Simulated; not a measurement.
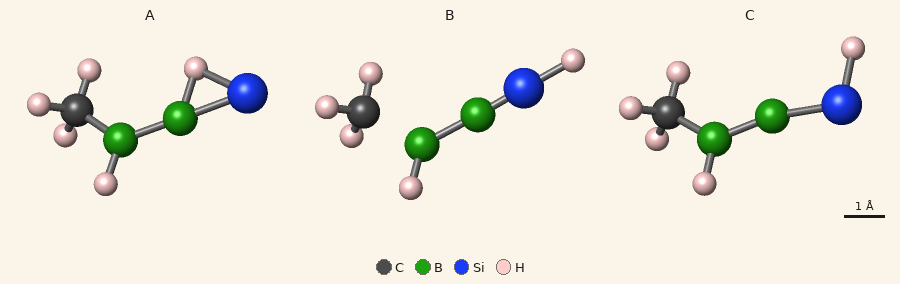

3 geometries from one relaxation of CH₅B₂Si (charge −1), in shuffled order. A ball-and-stick model, seen from a free direction.



Computed with RKS PBE-D4/def2-SVPD. (force threshold 0.03 eV/Å; at most 250 steps)

Put them in the order of the run, from the start to the converged end.

B, C, A. They are steps 0, 9, 21, at +720.6 kJ/mol, +34.1 kJ/mol relative to the last. The atom that moves furthest after the best rigid fit is an H atom (2.08 Å). By element the largest moves are H 2.08 Å, Si 0.69 Å, C 0.36 Å, B 0.14 Å. Among the contacts that change: B–H 2.760 → 1.393 Å, B–Si 1.340 → 1.841 Å, B–C 2.009 → 1.600 Å, H–Si 1.420 → 1.692 Å. New bonds form, among them: B–C (2.01 → 1.60 Å). Among the angles between lasting bonds that change: B–Si–H 179.1° → 46.2°, B–B–H 124.6° → 119.3°, H–C–H 104.4° → 107.8°. The energy falls by 720.6 kJ/mol in 21 geometry steps. Largest force component: 25 eV/Å at the start, 0.02 eV/Å at the end. Cost: 33 s on 2 threads of Intel Xeon Platinum 8488C (shared host).
